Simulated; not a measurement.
Br···CS2 (charge −1)

Input

```
crystal:
  periodic: [false, false, false]
  atoms:
    - {symbol: Br, position_ang: [0.712111, -0.244483, -3.287779]}
    - {symbol: S, position_ang: [-0.408988, 0.293002, -0.431313]}
    - {symbol: C, position_ang: [-0.267922, 0.101594, 1.090725]}
    - {symbol: S, position_ang: [-0.035100, -0.150213, 2.628367]}
basis:
  gaussian: {orbitals: "def2-TZVPPD.json"}
total_charge: -1
hamiltonian: {xc: pbe0, dispersion: d4}
output: {orbitals: {seedname: orbitals}}
```

Command:

```sh
dft run in.yaml --threads 4 --pin off --events-out ev --progress --plain --max-ram 9574MiB
```

Geometry: PBE0-D4/def2-TZVPD.

Level of theory: RKS PBE0-D4/def2-TZVPPD.

Question: What can the converged electron density and electron localisation function tell about the bonding?

Answer: S2···Br1 (3.12 Å): the density falls to about 0.14 e/Å³ on the way; the ELF dips to about 0.15 between them.
C–S (1.54 Å): ρ is about 1.9 e/Å³ halfway; the ELF peaks at about 0.85 between the atoms; a covalent bond.
S2···Br1 (3.12 Å): the density falls to about 0.14 e/Å³ on the way; the ELF dips to about 0.15 between them.

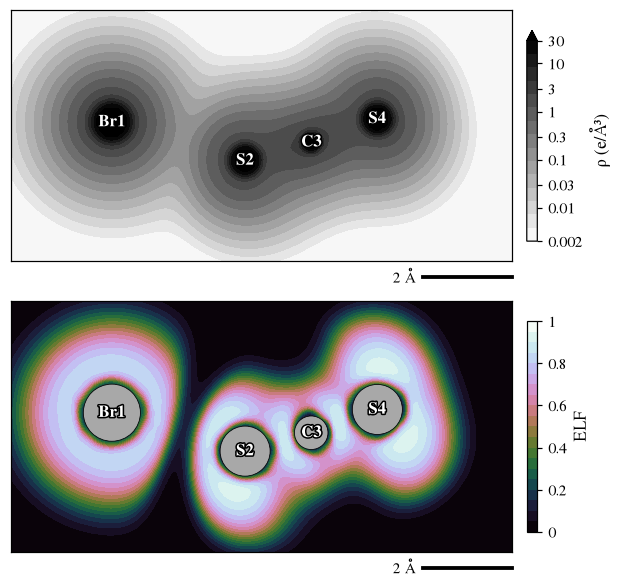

Computed electron density and electron localisation function on the molecular plane, in this order. Grey discs cover the atomic cores in the ELF map. 

Run time: the PBE0-D4/def2-TZVPPD run behind this (4 atoms in its input) took 2.7 s (wall time) on 4 threads of Arm Neoverse V1. The host was shared, so the time is rough. The program was a development build.
